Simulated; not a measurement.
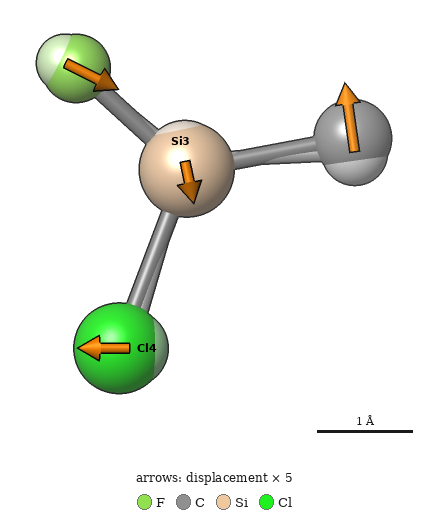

A relaxation of SiCClF. The starting structure is drawn faded, the final one solid; orange arrows show the displacements, magnified 5 times. The two geometries are superimposed by the best rigid fit.

Style: ball-and-stick. Shown face on.



All numbers below come from RKS PBE0-D4/def2-TZVP.

The input:
```yaml
crystal:
  periodic: [false, false, false]
  atoms:
    - {symbol: F, position_ang: [1.708495, 1.144374, -1.385359]}
    - {symbol: C, position_ang: [0.167070, -0.516289, 0.880540]}
    - {symbol: Si, position_ang: [0.453737, 0.450841, -0.611314]}
    - {symbol: Cl, position_ang: [-1.337312, 0.739799, -1.587023]}
basis:
  gaussian: {orbitals: def2-TZVP}
hamiltonian: {xc: pbe0, dispersion: d4}
relax: {f_tol: 0.005, max_steps: 200}
```

Command:
```bash
dft run in.yaml --threads 2 --pin off --events-out ev --progress --plain --max-ram 4352MiB
```

**What happened in the run?**

C2 moves most after the best rigid fit: 0.15 Å. By element the largest moves are C 0.15 Å, F 0.13 Å, Cl 0.11 Å, Si 0.10 Å. Among the contacts that change: F1–Si3 1.629 → 1.581 Å, Si3–Cl4 2.060 → 2.014 Å, C2–Si3 1.801 → 1.789 Å. Among the angles between lasting bonds that change: C2–Si3–Cl4 109.2° → 121.5°, F1–Si3–C2 138.1° → 127.1°. Over 6 geometry steps the energy falls by 0.091 eV. The largest force component goes from 1.2 to 0.0027 eV/Å.

The PBE0-D4/def2-TZVP run behind this (4 atoms in its input) needed 9.5 s (wall time) on 2 threads of Intel Xeon 6975P-C. The host was shared, and the program was a development build.
